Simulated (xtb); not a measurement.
# GFN1-xTB run of doublet CH5B2F2N−

Wanted: a structure relaxation of doublet CH5B2F2N−. 

The calculation is run with xtb 6.7.1.

1 further run of the same task is left out (set aside as unsound or not needed).

## (1) The molecule

CH5B2F2N−: 11 atoms, total charge -1, spin state doublet. SMILES of the parent species: `CNB(F)BF`. The shape was relaxed beforehand at GFN2-xTB. This is one conformer, not always the lowest. The run starts from this shape.

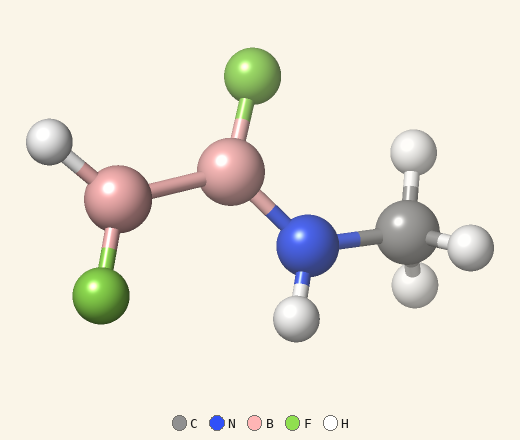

The structure, seen from a chosen angle (carbon grey, nitrogen blue, boron pink, fluorine green, hydrogen white).

## (2) A geometry optimisation at GFN1-xTB

struc.xyz

```xyz
11
CH5B2F2N
C     -1.62644000    -0.19268000    -0.78452000
N     -0.41811000     0.30549000    -0.16362000
B      0.68135000    -0.42844000     0.26550000
F      0.59957000    -1.76299000     0.06773000
B      2.02531000     0.29762000     0.98609000
F      2.04952000     1.61899000     1.10556000
H     -2.49917000     0.03676000    -0.16805000
H     -1.54566000    -1.27097000    -0.89675000
H     -1.76731000     0.25912000    -1.76912000
H     -0.42085000     1.30800000    -0.04620000
H      2.98729000    -0.22780000     1.42408000
```

Run with:

```console
$ xtb struc.xyz --gfn 1 --chrg -1 --uhf 1 -o > out.txt
```

Output:

```text
* xtb version 6.7.1
[...]
          :  # basis functions                  34          :
[...]
          :  # electrons                        35          :
[...]
          :  Hamiltonian                  GFN1-xTB          :
[...]
          :  net charge                         -1          :
          :  unpaired electrons                  1          :
[...]
   *** convergence criteria satisfied after 9 iterations ***
[...]
   *** GEOMETRY OPTIMIZATION CONVERGED AFTER 8 ITERATIONS ***
[...]
   *** convergence criteria satisfied after 3 iterations ***
[...]
         ::                     SUMMARY                     ::
         :::::::::::::::::::::::::::::::::::::::::::::::::::::
         :: total energy             -21.388453264792 Eh    ::
         :: gradient norm              0.000790529920 Eh/a0 ::
         :: HOMO-LUMO gap              2.449229938982 eV    ::
         ::.................................................::
         :: SCC energy               -21.527433027408 Eh    ::
         :: -> electrostatic           0.185376305376 Eh    ::
         :: repulsion energy           0.141855831150 Eh    ::
         :: dispersion energy         -0.002876068534 Eh    ::
         :: halogen bond corr.         0.000000000000 Eh    ::
         :: add. restraining           0.000000000000 Eh    ::
         :: total charge              -1.000000000000 e     ::
         :::::::::::::::::::::::::::::::::::::::::::::::::::::
[...]
        18        1.0000           -0.0704457              -1.9169 (HOMO)
        19                          0.0195618               0.5323 (LUMO)
[...]
     #   Z sym  total        # sym  WBO       # sym  WBO       # sym  WBO
 ---------------------------------------------------------------------------
     1   6 C    3.990 --     2 N    1.003     8 H    0.986     9 H    0.985
                             7 H    0.985
     2   7 N    3.108 --     3 B    1.034     1 C    1.003    10 H    0.943
     3   5 B    3.312 --     5 B    1.376     2 N    1.034     4 F    0.819
     4   9 F    0.913 --     3 B    0.819
     5   5 B    3.258 --     3 B    1.376    11 H    0.938     6 F    0.843
     6   9 F    0.914 --     5 B    0.843
     7   1 H    1.016 --     1 C    0.985
     8   1 H    1.021 --     1 C    0.986
     9   1 H    1.017 --     1 C    0.985
    10   1 H    0.978 --     2 N    0.943
    11   1 H    0.982 --     5 B    0.938
 ---------------------------------------------------------------------------
[...]
          | TOTAL ENERGY              -21.388453264792 Eh   |
          | GRADIENT NORM               0.000790529920 Eh/α |
          | HOMO-LUMO GAP               2.449229938982 eV   |
           -------------------------------------------------
[...]
```

Standard error:

```text
normal termination of xtb
```

It also wrote xtbopt.xyz:

```text
11
 energy: -21.388453264792 gnorm: 0.000790529920 xtb: 6.7.1
C           -1.61900102883640       -0.19495779609548       -0.78369970792295
N           -0.43654051772381        0.37258703321588       -0.18432936178453
B            0.73688624082791       -0.37512747924000        0.30133260418301
F            0.56820435928283       -1.77837896412563        0.06753347970335
B            2.00684680675998        0.23228245398697        0.97245998196044
F            2.06590459629773        1.66808767608891        1.15508696913819
H           -2.52143149411439        0.00682433146648       -0.18274752077213
H           -1.49057727850001       -1.27709822775806       -0.85997272686352
H           -1.79702547113065        0.20669625030725       -1.79489348584542
H           -0.45497866174584        1.37214369496342       -0.06402979855493
H            3.00721244888266       -0.28995897280973        1.39395956675850
```

It took 0.087 s on 1 thread of Intel Xeon Platinum 8488C (Sapphire Rapids), shared host.

Step by step:

```
step  energy from the first frame kept (eV)
   0                                 0.0000
   1                                -0.5025
   2                                -0.6040
   3                                -0.6158
   4                                -0.6176
   5                                -0.6183
   6                                -0.6184
   7                                -0.6185
```

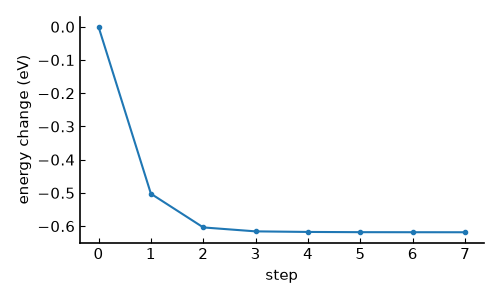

Energy along the run.

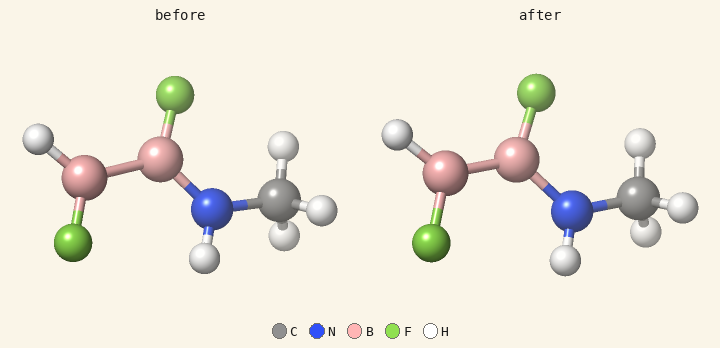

Before and after, at one scale.

After the run. Bond lengths: C1–N2 1.442 Å, N2–B3 1.474 Å, B3–F4 1.433 Å, B3–B5 1.560 Å, B5–F6 1.449 Å, C1–H7 1.103 Å, C1–H8 1.092 Å, C1–H9 1.103 Å, N2–H10 1.007 Å, B5–H11 1.205 Å. Some angles: C1–N2–B3 126.2°, N2–B3–F4 110.5°, N2–B3–B5 126.3°, F4–B3–B5 123.2°, B3–B5–F6 118.3°, C1–N2–H10 115.2°, B3–N2–H10 118.6°, N2–C1–H7 111.9°, N2–C1–H8 108.8°, N2–C1–H9 111.7°.

## (3) What came out

At GFN1-xTB:

```
                   quantity         value
    total energy at the end  -21.38845 Eh
HOMO energy (partly filled)      -1.92 eV
                LUMO energy       0.53 eV
          dispersion energy  -7.55 kJ/mol
```

**Reading.** At the final geometry: Bond lengths: C1–N2 1.442 Å, N2–B3 1.474 Å, B3–F4 1.433 Å, B3–B5 1.560 Å, B5–F6 1.449 Å, C1–H7 1.103 Å, C1–H8 1.092 Å, C1–H9 1.103 Å, N2–H10 1.007 Å, B5–H11 1.205 Å. Some angles: C1–N2–B3 126.2°, N2–B3–F4 110.5°, N2–B3–B5 126.3°, F4–B3–B5 123.2°, B3–B5–F6 118.3°, C1–N2–H10 115.2°, B3–N2–H10 118.6°, N2–C1–H7 111.9°, N2–C1–H8 108.8°, N2–C1–H9 111.7°. The optimisation took 8 steps and changed the energy by -0.619 eV. Mulliken charges run from -0.46 on N2 to +0.23 on B3.
